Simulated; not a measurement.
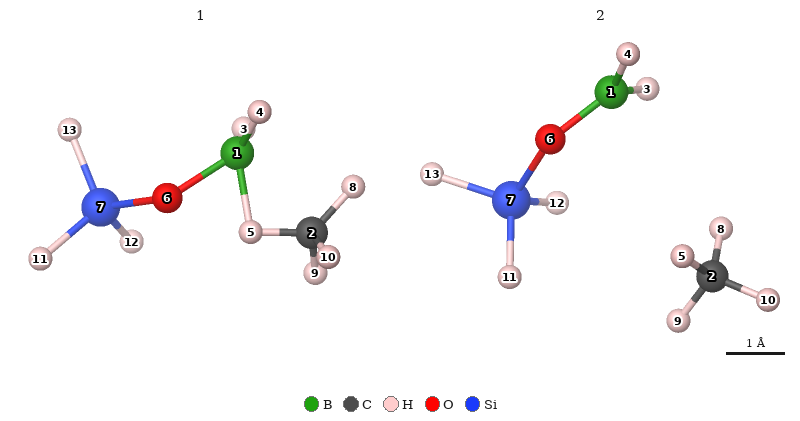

Two geometries of CH9BOSi (started from a transition state, displaced along its imaginary mode), drawn at one scale. One is the start of a relaxation, the other its converged end. The picture is a ball-and-stick view, seen at a tilt.

Computed with RKS PBE0-D4/def2-TZVP. (force threshold 0.005 eV/Å; at most 200 steps)

### Which geometry has the lower energy?

Structure 2 is the relaxed one. The atom that moves furthest after the best rigid fit is H11 (1.25 Å). Largest moves by element: H 1.25 Å, B 1.15 Å, O 1.08 Å, C 0.76 Å, Si 0.25 Å. Near-neighbour distances that change, for instance: B1–H5 1.405 → 3.252 Å, B1–C2 1.900 → 3.658 Å, B1–O6 1.480 → 1.346 Å, O6–Si7 1.625 → 1.658 Å. Bonds break, among them: B1–H5 (1.41 → 3.25 Å). Bond angles that change, for instance: H5–C2–H8 131.9° → 109.8°, B1–O6–Si7 119.9° → 132.0°, H5–C2–H10 98.5° → 109.3°. Among other motions, groups turn about O6–Si7 by about 55°. After 61 accepted moves (76 points after the start) the energy has fallen by 35.7 kcal/mol. Largest force component: 2.4 eV/Å at the start, 0.0042 eV/Å at the end. The line search rejected the trial steps at points 17, 27, 33, 45, 48, 50, 57, 60 and more of the run, counted from 0. 1 step only repeated the SCF at the same geometry. The forces were under the threshold at step 55 (counted from 0), but the run went on from there. The run took 3.1 min on 4 threads of Arm Neoverse V1, with other jobs on the host.
